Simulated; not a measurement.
# Dielectric response of BAs (110) films, part 2 of 4

Wanted: ε of zincblende BAs (110) by finite fields on slabs, and the band edges against the vacuum where run.

Plane-wave DFT, PBE, built-in PAW (the session's first sound run).

So far, gap on the k-mesh (eV): step 3 (relaxation, 16 atoms, units 8) 0.291.

**4. The relaxed film, single point, 16 atoms, units 8**

The film was relaxed beforehand; a single point on the relaxed positions gives its levels and potential.

The input, input.yaml:

```yaml
crystal:
  lattice:
    - [3.37997041, 0.0, 0.0]
    - [0.0, 4.78, 0.0]
    - [0.0, 0.0, 29.8298964493]
  atoms:
    - { symbol: B, position: [0.5, 0.5521426846, 0.3126811628] }
    - { symbol: As, position: [0.0, 0.7613222894, 0.2939055738] }
    - { symbol: B, position: [0.0, -0.0103546431, 0.3566398561] }
    - { symbol: As, position: [0.5, 0.2365822633, 0.3571106049] }
    - { symbol: B, position: [0.5, 0.490627924, 0.4147907838] }
    - { symbol: As, position: [0.0, 0.7408583326, 0.4138870366] }
    - { symbol: B, position: [0.0, -0.0108310339, 0.4713027892] }
    - { symbol: As, position: [0.5, 0.2396516461, 0.4715952712] }
    - { symbol: B, position: [0.5, 0.4891689988, 0.5286972086] }
    - { symbol: As, position: [0.0, 0.7396516781, 0.5284047318] }
    - { symbol: B, position: [0.0, -0.0093719922, 0.5852092135] }
    - { symbol: As, position: [0.5, 0.2408584158, 0.5861129668] }
    - { symbol: B, position: [0.5, 0.4896455242, 0.6433601456] }
    - { symbol: As, position: [0.0, 0.7365824313, 0.6428893955] }
    - { symbol: B, position: [0.0, 0.0521429403, 0.6873188312] }
    - { symbol: As, position: [0.5, 0.2613225407, 0.7060944286] }
kpoints:
  mp_grid: { grid: [8, 6, 1] }
hamiltonian:
  xc: pbe
scf:
  occupations: { method: fixed }
  convergence: { dr2_threshold: 1.0e-09 }
efield:
  axis: 3
  dipole_correction: true
  ramp_position: 0.97
  ramp_width: 0.06
output:
  eigenvalues: true
  write_potential: true
  write_density: true
  volumetric_format: npy
  elf: true
```

Launch:

```
> dft run input.yaml --threads 4 --pin off --max-ram 8192MiB --backend cpu --events-out ev --progress --plain --runs-dir out
```

Numbers of over 12 decimals in the logs are rounded to 6 here.

The program printed:

```text
[...]
Crystal: 16 atoms, lattice volume = 481.940 Å³
Basis set: ecut = 420 eV, 9399 PW (Γ)
Bands: 88, of which v1, the nominal top of the filled ones, is band 72 counted from 1 (71 counted from 0)
Symmetry: 2 space group operations
k-points: 20 of 48 (time reversal used)
[...]
SCF iter   1: F=—  HF=-40093.881295 eV  |F-HF|=—  |Δ(HF+E_count)|=         —  Δρ=3.69e-3  dr2=1.99e-1  ethr=1.77e-3  p=0.000 e·Å  D=2.10e-8 V/Å  ΔV_dip=-0.00 eV  dr2_dipole=8.33e-9  V_vac-E_F(+/−)=5.13/5.13 eV  ⟨swp⟩=5.0  Hψ=5751  notcnv=0  defer=278
[...]
SCF iter   2: F=—  HF=-40093.851784 eV  |F-HF|=—  |Δ(HF+E_count)|=   2.95e-2  Δρ=2.12e-3  dr2=4.47e-2  ethr=1.38e-4  p=0.000 e·Å  D=1.35e-5 V/Å  ΔV_dip=-0.00 eV  dr2_dipole=3.38e-8  V_vac-E_F(+/−)=4.92/4.92 eV  ⟨swp⟩=2.8  Hψ=2469  notcnv=0  defer=280
density mixer auto → msr1: gapped (density of states about μ 0.19 of a free-electron gas's, 76 screened modes)
SCF iter   3: F=—  HF=-40093.848923 eV  |F-HF|=—  |Δ(HF+E_count)|=   2.86e-3  Δρ=1.10e-3  dr2=1.39e-2  ethr=3.10e-5  p=-0.000 e·Å  D=-1.14e-5 V/Å  ΔV_dip=0.00 eV  dr2_dipole=2.01e-8  V_vac-E_F(+/−)=5.09/5.09 eV  ⟨swp⟩=2.8  Hψ=1973  notcnv=0  defer=280
[...]
SCF iter  11: F=-40093.848451 eV  HF=-40093.848451 eV  |F-HF|=5.82e-11  |Δ(HF+E_count)|=   5.33e-9  Δρ=2.57e-7  dr2=5.31e-10  ethr=1.00e-12  p=0.000 e·Å  D=1.72e-7 V/Å  ΔV_dip=-0.00 eV  dr2_dipole=5.31e-12  V_vac-E_F(+/−)=5.04/5.04 eV  ⟨swp⟩=12.4  Hψ=8958  notcnv=0
SCF 1 converged in 11 iterations: F = -40093.848451 eV  dr2 = 5.31e-10
[...]
SCF converged after 11 iterations
Free energy (F): -40093.848451 eV
[...]
Internal energy: -40093.848451 eV  (E = F + TS)
E sigma→0 (E₀):  -40093.848451 eV
Fermi energy:    2.195091 eV
Dipole field:    D = -0.000002 V/Å  (p = -0.000005 e·Å, saw-weighted, corrected)
Work function:   Φ+ = 5.0431 eV   Φ− = 5.0431 eV
[...]
--- Band table (eV; the first three rows and the last of 20) ---
  k-point 0: bands = [... 68 lower, 1.7775, 1.9472, 2.0592, 2.1951, 3.8008, 3.8903, 4.0251, 4.4246, ... 12 higher]
  k-point 1: bands = [... 68 lower, 1.5847, 1.6333, 1.6660, 1.9115, 3.6123, 3.7558, 4.2132, 4.5695, ... 12 higher]
  k-point 2: bands = [... 68 lower, 0.8485, 0.8981, 1.3872, 1.4192, 3.3668, 3.4428, 4.3545, 4.8811, ... 12 higher]
  k-point 19: bands = [... 68 lower, 0.4312, 0.4312, 1.1532, 1.1532, 3.2648, 3.2648, 5.5745, 5.5745, ... 12 higher]
```

Run time: 38 s. Hardware: 4 threads of Arm Neoverse V1, shared host; peak memory 1.6 GiB.

This step gave:

| Item | Value |
| --- | --- |
| dipole along the normal | -4.86e-6 e·Å |

Running mean over 1.69 Å of the planar mean; the ramp of the sawtooth is left out. Table of electron's electrostatic potential energy less the highest filled level by z:

| z (Å) | electron's electrostatic potential energy less the highest filled level (eV) |
| --- | --- |
| 5.0 | 5.04 |
| 7.5 | 3.34 |
| 10.0 | -4.60 |
| 12.5 | -4.08 |
| 15.0 | -4.09 |
| 17.5 | -4.09 |
| 20.0 | -4.50 |
| 22.5 | 3.84 |
| 25.0 | 5.04 |

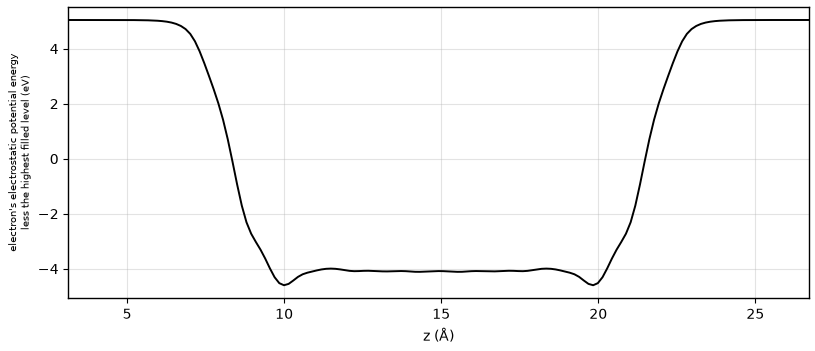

Electron's electrostatic potential energy less the highest filled level, plotted against z.

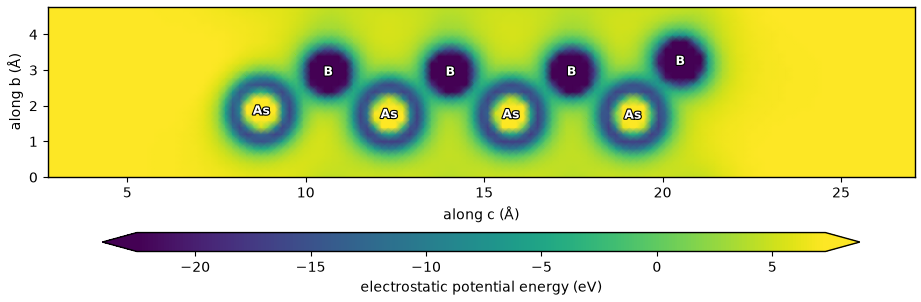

Electrostatic potential energy in the cb plane at fractional x = 0.000, with atoms of As and B within 0.2 Å of it. With pseudopotentials it is smooth inside the atoms' cores, unlike the true potential. The map starts off the cell's origin, so that atoms lie inside it. The far vacuum is left out of the map.

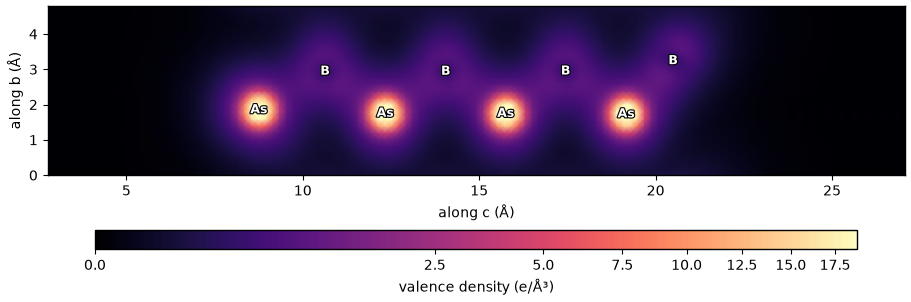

Valence density in the cb plane at fractional x = 0.000, with atoms of As and B within 0.2 Å of it. It is the smooth field of the valence electrons, not physical close to the nuclei. The map starts off the cell's origin, so that atoms lie inside it. The colour scale is stretched toward low values. The far vacuum is left out of the map.

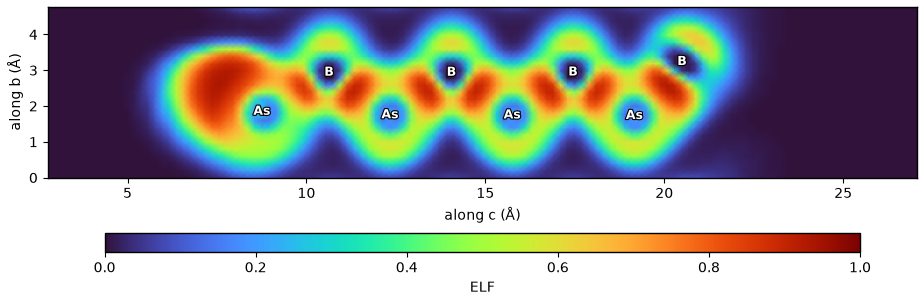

ELF in the cb plane at fractional x = 0.000, with atoms of As and B within 0.2 Å of it. It is the smooth field of the valence electrons, not physical close to the nuclei. The map starts off the cell's origin, so that atoms lie inside it. The far vacuum is left out of the map.

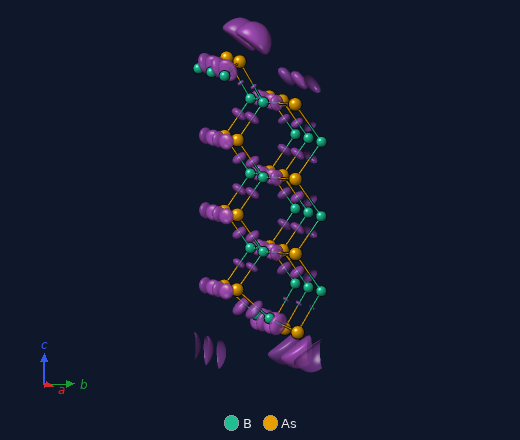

Surface of ELF = 0.85. 2×1×1 cells are drawn.

The gap is 0.29 eV, with the valence edge 5.04 eV and the conduction edge 4.75 eV under the upper vacuum level.

**5. Atoms held, 16 atoms, units 8, field 0.05 V/Å**

A sawtooth potential applies the field, turning back in the middle of the vacuum. With the dipole correction the typed value is the field outside the slab. The induced dipole is small, so the SCF threshold is tight.

Changes to input.yaml since step 4:

```diff
@@ -28,3 +28,3 @@
   occupations: { method: fixed }
-  convergence: { dr2_threshold: 1.0e-09 }
+  convergence: { dr2_threshold: 1.0e-10 }
 efield:
@@ -34,4 +34,4 @@
   ramp_width: 0.06
+  amplitude: 0.05
 output:
-  eigenvalues: true
   write_potential: true
@@ -39,2 +39 @@
   volumetric_format: npy
-  elf: true
```

The program printed:

```text
[...]
Crystal: 16 atoms, lattice volume = 481.940 Å³
Basis set: ecut = 420 eV, 9399 PW (Γ)
Bands: 88, of which v1, the nominal top of the filled ones, is band 72 counted from 1 (71 counted from 0)
Symmetry: 2 space group operations
k-points: 20 of 48 (time reversal used)
[...]
SCF iter   1: F=—  HF=-40097.938625 eV  |F-HF|=—  |Δ(HF+E_count)|=         —  Δρ=4.84e-2  dr2=1.42e1  ethr=3.10e-3  p=0.064 e·Å  D=2.42e-2 V/Å  ΔV_dip=-0.72 eV  dr2_dipole=4.09e-4  V_vac-E_F(+/−)=7.37/6.72 eV  ⟨swp⟩=5.0  Hψ=5729  notcnv=0  defer=279
[...]
SCF iter  15: F=-40093.849959 eV  HF=-40093.849959 eV  |F-HF|=1.46e-11  |Δ(HF+E_count)|=  1.09e-10  Δρ=4.86e-8  dr2=8.49e-12  ethr=1.00e-12  p=0.060 e·Å  D=2.26e-2 V/Å  ΔV_dip=-0.68 eV  dr2_dipole=2.40e-14  V_vac-E_F(+/−)=5.38/4.68 eV  ⟨swp⟩=14.7  Hψ=7551  notcnv=0
SCF 1 converged in 15 iterations: F = -40093.849959 eV  dr2 = 8.49e-12
[...]
SCF converged after 15 iterations
[...]
Free energy (F): -40093.849959 eV
[...]
Internal energy: -40093.849959 eV  (E = F + TS)
E sigma→0 (E₀):  -40093.849959 eV
Fermi energy:    2.195607 eV
Dipole field:    D = 0.022645 V/Å  (p = 0.060311 e·Å, saw-weighted, corrected)
Work function:   not extracted (applied field tilts the vacuum); planar V_es + V_field profile in the machine report
[...]
--- Band table (eV; the first three rows and the last of 20) ---
  k-point 0: bands = [... 68 lower, 1.7767, 1.9469, 2.0600, 2.1956, 3.7982, 3.8923, 4.0249, 4.4245, ... 12 higher]
  k-point 1: bands = [... 68 lower, 1.5832, 1.6325, 1.6679, 1.9124, 3.6101, 3.7575, 4.2130, 4.5693, ... 12 higher]
  k-point 2: bands = [... 68 lower, 0.8419, 0.9050, 1.3775, 1.4289, 3.3614, 3.4479, 4.3541, 4.8808, ... 12 higher]
  k-point 19: bands = [... 68 lower, 0.4183, 0.4443, 1.1295, 1.1768, 3.2428, 3.2865, 5.5715, 5.5768, ... 12 higher]
```

The job ended after 43 s (4 threads; peak memory 1.6 GiB; 2.8 min of CPU time).

Numbers from this step:

* gap on the k-mesh: 0.2684 eV
* dipole along the normal: 0.06031 e·Å

The dipole is 0.0603 e·Å, and the gap on the mesh 0.268 eV.

**6. Atoms held, 16 atoms, units 8, field -0.05 V/Å**

Changes to input.yaml since step 5:

```diff
@@ -34,3 +34,3 @@
   ramp_width: 0.06
-  amplitude: 0.05
+  amplitude: -0.05
 output:
```

The program printed:

```text
[...]
Crystal: 16 atoms, lattice volume = 481.940 Å³
Basis set: ecut = 420 eV, 9399 PW (Γ)
Bands: 88, of which v1, the nominal top of the filled ones, is band 72 counted from 1 (71 counted from 0)
Symmetry: 2 space group operations
k-points: 20 of 48 (time reversal used)
[...]
k-point 0: bands = [... 68 lower, 1.7767, 1.9469, 2.0600, 2.1956, 3.7982, 3.8923, 4.0249, 4.4245, ... 12 higher]
  k-point 1: bands = [... 68 lower, 1.5832, 1.6325, 1.6679, 1.9124, 3.6101, 3.7575, 4.2130, 4.5693, ... 12 higher]
  k-point 2: bands = [... 68 lower, 0.8419, 0.9050, 1.3775, 1.4289, 3.3614, 3.4479, 4.3541, 4.8808, ... 12 higher]
  k-point 19: bands = [... 68 lower, 0.4183, 0.4443, 1.1295, 1.1768, 3.2428, 3.2865, 5.5715, 5.5768, ... 12 higher]
[key lines of the parts left out:]
SCF converged after 15 iterations
Free energy (F): -40093.849959 eV
Fermi energy:    2.195607 eV
Dipole field:    D = -0.022645 V/Å  (p = -0.060311 e·Å, saw-weighted, corrected)
```

The job ended after 42 s (4 threads; peak memory 1.6 GiB).

The dipole is -0.0603 e·Å, and the gap on the mesh 0.268 eV.

**7. Response with the atoms held, 16 atoms, units 8**

This step: plane-wave DFT, PBE, built-in PAW; response to a field along the normal, atoms held.

The two fields give this film's response with the atoms held: the electronic part.

Numbers from this step:

```
equivalent conductor thickness p/(ε₀AE) : 13.51 Å
distance between the outer atoms        : 12.30 Å
thickness                               : 13.52 Å
inner field over outer field            : 0.08868
local ε in the middle                   : 11.28
```

Local field over the applied field, running mean. From the potentials at -0.05 and 0.05 V/Å; running mean over 1.69 Å, taken twice. Table of local field over applied field by z:

```
z (Å)  local field over applied field
    4                           0.999
    5                           0.992
    6                           0.943
    7                           0.748
    8                           0.400
    9                           0.135
   10                          0.0682
   11                          0.0800
   12                          0.0848
   13                          0.0860
   14                          0.0882
   15                          0.0888
   16                          0.0879
   17                          0.0857
   18                          0.0846
   19                          0.0778
   20                          0.0697
   21                           0.165
   22                           0.461
   23                           0.795
   24                           0.958
   25                           0.994
```

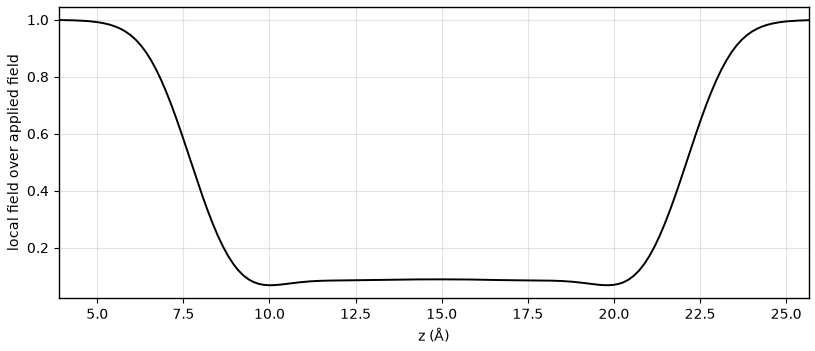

Local field over applied field against z.

The induced electron density oscillates, so the rows of the table below give means over windows of 1.72 Å about each position, cut where the curve ends. Its maxima inside the range that stand out by 2 % of the span (Å: e/Å³ per V/Å): 7.8: 0.00315, 11.2: 6.4e-4, 12.8: 7.4e-4, 14.5: 7.7e-4, 16.3: 8.0e-4, 17.9: 7.0e-4, 19.7: 8.7e-4. Its minima: 10.1: -8.7e-4, 11.9: -7.0e-4, 13.6: -8.0e-4, 15.4: -7.7e-4, 17.0: -7.4e-4, 18.6: -6.4e-4, 22.1: -0.00315.

Electrons, planar mean, per unit field. The induced electron density by z; means over each step:

```
z (Å)  induced electron density (e/Å³ per V/Å)
 4.74                                   3.6e-5
 6.46                                   9.1e-4
 8.18                                  0.00200
 9.90                                  -9.4e-5
11.62                                  -8.1e-6
13.34                                  -2.2e-5
15.06                                   3.5e-6
16.78                                   2.4e-5
18.50                                   2.5e-5
20.22                                  -6.8e-5
21.94                                 -0.00221
23.66                                  -5.8e-4
25.38                                  -2.8e-5
```

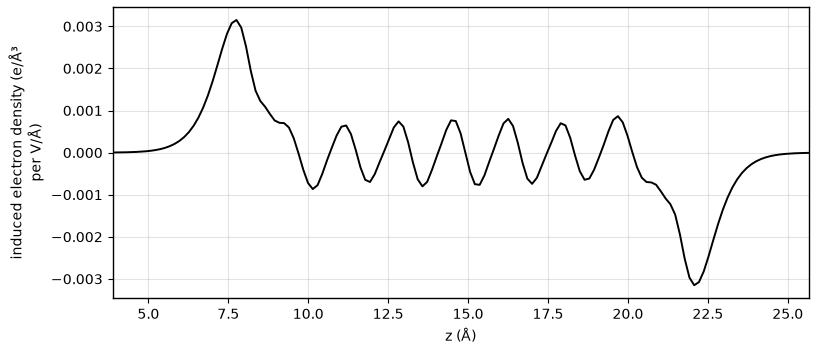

Induced electron density against z.

By hand: between -0.05 and 0.05 V/Å the dipole changes by 0.1206 e·Å, a slope of 1.206 e·Å²/V. A perfect conductor of thickness t has p = ε₀AEt, so t = 180.95 × 1.206 / 16.156 = 13.51 Å (e/ε₀ = 180.95 V·Å, A in Å²).

The induced dipole is that of a conductor 13.51 Å thick.

**8. Relaxation, 24 atoms, units 12**

This step: plane-wave DFT, PBE, built-in PAW.

System of this step: BAs (110), 12 units. The cell holds 24 atoms: 12 B and 12 As. Cell: a = 3.380 Å, b = 4.780 Å, c = 36.590 Å, α = 90.0°, β = 90.0°, γ = 90.0°. It derives from BAs (zincblende BAs). Vacuum lies along c.

The next thickness, treated alike, so that differences show the interior and the faces cancel.

The input, input.yaml:

```yaml
crystal:
  lattice:
    - [3.37997041, 0.0, 0.0]
    - [0.0, 4.78, 0.0]
    - [0.0, 0.0, 36.5898372774]
  atoms:
    - { symbol: B, position: [0.5, 0.5, 0.2459699378] }
    - { symbol: As, position: [0.0, 0.75, 0.2459699378] }
    - { symbol: B, position: [0.0, 0.0, 0.2921572219] }
    - { symbol: As, position: [0.5, 0.25, 0.2921572219] }
    - { symbol: B, position: [0.5, 0.5, 0.3383445059] }
    - { symbol: As, position: [0.0, 0.75, 0.3383445059] }
    - { symbol: B, position: [0.0, 0.0, 0.3845317899] }
    - { symbol: As, position: [0.5, 0.25, 0.3845317899] }
    - { symbol: B, position: [0.5, 0.5, 0.430719074] }
    - { symbol: As, position: [0.0, 0.75, 0.430719074] }
    - { symbol: B, position: [0.0, 0.0, 0.476906358] }
    - { symbol: As, position: [0.5, 0.25, 0.476906358] }
    - { symbol: B, position: [0.5, 0.5, 0.523093642] }
    - { symbol: As, position: [0.0, 0.75, 0.523093642] }
    - { symbol: B, position: [0.0, 0.0, 0.569280926] }
    - { symbol: As, position: [0.5, 0.25, 0.569280926] }
    - { symbol: B, position: [0.5, 0.5, 0.6154682101] }
    - { symbol: As, position: [0.0, 0.75, 0.6154682101] }
    - { symbol: B, position: [0.0, 0.0, 0.6616554941] }
    - { symbol: As, position: [0.5, 0.25, 0.6616554941] }
    - { symbol: B, position: [0.5, 0.5, 0.7078427781] }
    - { symbol: As, position: [0.0, 0.75, 0.7078427781] }
    - { symbol: B, position: [0.0, 0.0, 0.7540300622] }
    - { symbol: As, position: [0.5, 0.25, 0.7540300622] }
kpoints:
  mp_grid: { grid: [8, 6, 1] }
hamiltonian:
  xc: pbe
scf:
  occupations: { method: fixed }
  convergence: { dr2_threshold: 1.0e-09 }
efield:
  axis: 3
  dipole_correction: true
  ramp_position: 0.97
  ramp_width: 0.06
relax:
  f_tol: 0.003
  max_steps: 100
output:
  write_potential: true
  write_density: true
  volumetric_format: npy
```

The program printed:

```text
[...]
Crystal: 24 atoms, lattice volume = 591.155 Å³
Basis set: ecut = 420 eV, 11523 PW (Γ), exchange–correlation on 48×64×500 points (8 copies of the dense FFT grid, shifted against one another)
Bands: 132, of which v1, the nominal top of the filled ones, is band 108 counted from 1 (107 counted from 0)
Symmetry: 2 space group operations
[...]
- { symbol: B, position: [0.5, 0.492475, 0.616442] }
    - { symbol: As, position: [0.0, 0.743075, 0.616294] }
    - { symbol: B, position: [0.0, -0.0057764, 0.662569] }
    - { symbol: As, position: [0.5, 0.244474, 0.663287] }
    - { symbol: B, position: [0.5, 0.493258, 0.709952] }
    - { symbol: As, position: [0.0, 0.740191, 0.709593] }
    - { symbol: B, position: [0.0, 0.055780, 0.745808] }
    - { symbol: As, position: [0.5, 0.264975, 0.761105] }
[key lines of the parts left out:]
SCF converged after 7 iterations
Free energy (F): -60142.259263 eV
Fermi energy:    3.864100 eV
Dipole field:    D = 0.000001 V/Å  (p = 0.000002 e·Å, saw-weighted, corrected)
Work function:   Φ+ = 5.0094 eV   Φ− = 5.0095 eV
```

Wall time 5.9 min (4 threads); peak memory 2.2 GiB; 23 min of CPU time.

Step by step:

| step | energy less that of the first step (eV) | largest force component (eV/Å) |
| --- | --- | --- |
| 1 | 0.0000 | 2.2162 |
| 2 | -1.2129 | 1.4000 |
| 3 | -1.6715 | 0.3625 |
| 4 | -1.6462 | 0.5668 |
| 5 | -1.6957 | 0.0199 |
| 6 | -1.6959 | 0.0043 |
| 7 | -1.6959 | 0.0013 |

Relaxation step 4 was tried and not accepted.

The run keeps the 2 symmetry operations that it works with, so distortions that break them were not tested.

The atoms that moved most (Å):

| atom | dx | dy | dz | length |
| --- | --- | --- | --- | --- |
| B1 | 0.000 | 0.267 | 0.301 | 0.402 |
| B23 | 0.000 | 0.267 | -0.301 | 0.402 |
| As2 | 0.000 | 0.072 | -0.259 | 0.269 |
| As24 | 0.000 | 0.072 | 0.259 | 0.269 |
| B21 | 0.000 | -0.032 | 0.077 | 0.084 |
| B3 | 0.000 | -0.032 | -0.077 | 0.084 |
| As22 | 0.000 | -0.047 | 0.064 | 0.079 |
| As4 | 0.000 | -0.047 | -0.064 | 0.079 |

Running mean over 1.69 Å of the planar mean; the ramp of the sawtooth is left out. The electron's electrostatic potential energy less the highest filled level by z:

| z (Å) | electron's electrostatic potential energy less the highest filled level (eV) |
| --- | --- |
| 4 | 5.01 |
| 6 | 4.98 |
| 8 | 1.49 |
| 10 | -4.62 |
| 12 | -4.10 |
| 14 | -4.14 |
| 16 | -4.17 |
| 18 | -4.16 |
| 20 | -4.15 |
| 22 | -4.14 |
| 24 | -4.11 |
| 26 | -4.23 |
| 28 | -1.56 |
| 30 | 4.84 |
| 32 | 5.01 |

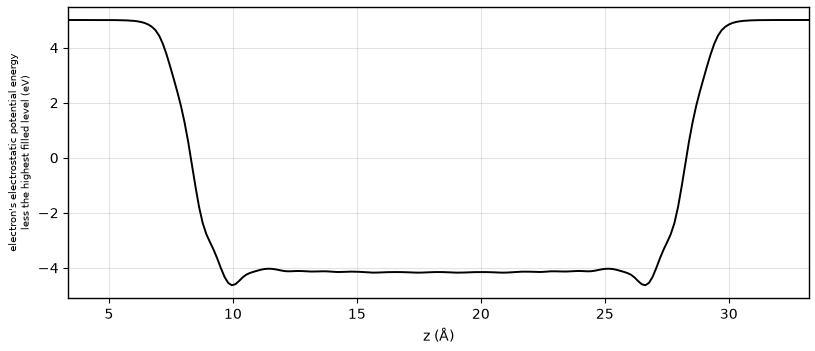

Electron's electrostatic potential energy less the highest filled level, plotted against z.

The relaxation took 7 steps and lowered the energy by 1.7 eV; the largest force on the free atoms ends at 0.0013 eV/Å.

The gap is 0.25 eV, with the valence edge 5.01 eV and the conduction edge 4.76 eV under the upper vacuum level.

(Continued in part 3 of 4.)

[Logs are printed without paths, hosts, clocks, repeated set-up lines and the standing remarks that a program may print on its own settings, such as how far it seeks lower states.]

[Hosts, paths, dates, database ids (printed as entryN), source tags and the programs' standing remarks are cut or masked in the printed files.]

[Maps of the electrostatic potential energy from the program leave out the sawtooth potential of an applied field or a dipole correction, so their vacuum need not be flat; planar profiles and work functions include it.]
